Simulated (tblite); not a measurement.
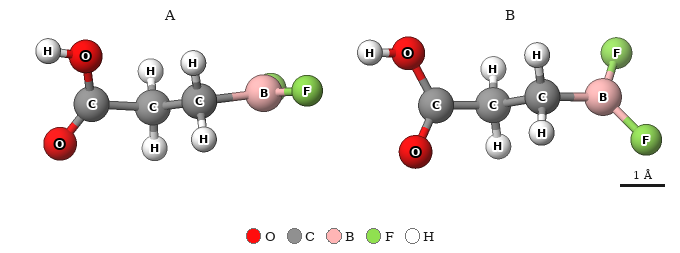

Two geometries of C3H5BF2O2 (charge +1, multiplicity 2), drawn at one scale. One is the start of a relaxation, the other its converged end. A ball-and-stick model, seen at a tilt.

All numbers below come from tblite 0.8.0, GFN2-xTB geometry optimisation, gas phase. 

Question: Which geometry has the lower energy?

Answer: Structure A is the relaxed one. The atom that moves furthest after the best rigid fit is an F atom (1.25 Å). By element the largest moves are F 1.25 Å, O 0.74 Å, H 0.52 Å, C 0.13 Å, B 0.10 Å. Some distances before and after: B–F 1.448 → 1.290 Å, C–O 1.390 → 1.288 Å, C–C 1.501 → 1.593 Å, C–O 1.255 → 1.185 Å. Among the angles between lasting bonds that change: O–C–O 120.8° → 131.7°, O–C–C 119.4° → 111.2°, C–C–H 108.6° → 102.0°. Groups turn about B–C by about 55°, C–C by about 30°. After 108 geometry steps the energy has fallen by 35.2 kcal/mol.

The GFN2-xTB geometry optimisation behind this (13 atoms in its input) took 0.65 s (wall time) on one thread of Arm Neoverse V1, with a peak memory of 0.17 GiB. The host was shared, so the time is rough.
